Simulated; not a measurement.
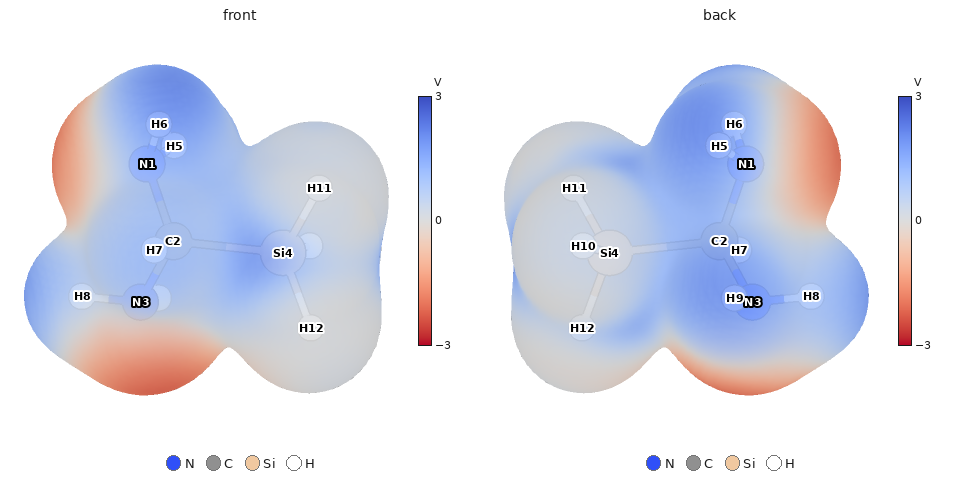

Figure 1: CH8N2Si. The electrostatic potential painted on the density surface at 0.004 e/bohr³, seen from the front and from behind; the colour scale runs from red (negative) to blue (positive).

Computed with an electronic-structure code, RKS PBE0-D4/def2-SVP.

```xyz
12

N    -0.6683    1.2044    0.7286
C     0.2415    0.0772    0.5217
N    -0.2071   -1.1467    1.1360
Si    0.6271   -0.2770   -1.3165
H    -1.4835    1.1387    0.1182
H    -0.2166    2.0928    0.5182
H     1.1989    0.3584    0.9977
H    -0.4329   -0.9738    2.1165
H    -1.0686   -1.4738    0.7007
H    -0.6451   -0.7425   -1.9612
H     1.0416    0.9923   -1.9948
H     1.6900   -1.3053   -1.5308
```

Describe the electrostatic potential map.

The most negative region (about −2.1 V) lies over N3, the most positive (about +2.0 V) over H5 and H6. N3 is a likely acceptor of a hydrogen bond.

The PBE0-D4/def2-SVP relaxation behind this (12 atoms in its input) took 15 s on 2 threads of Arm Neoverse V2, with a peak memory of 0.2 GiB. The host was shared, and the program was a development build.
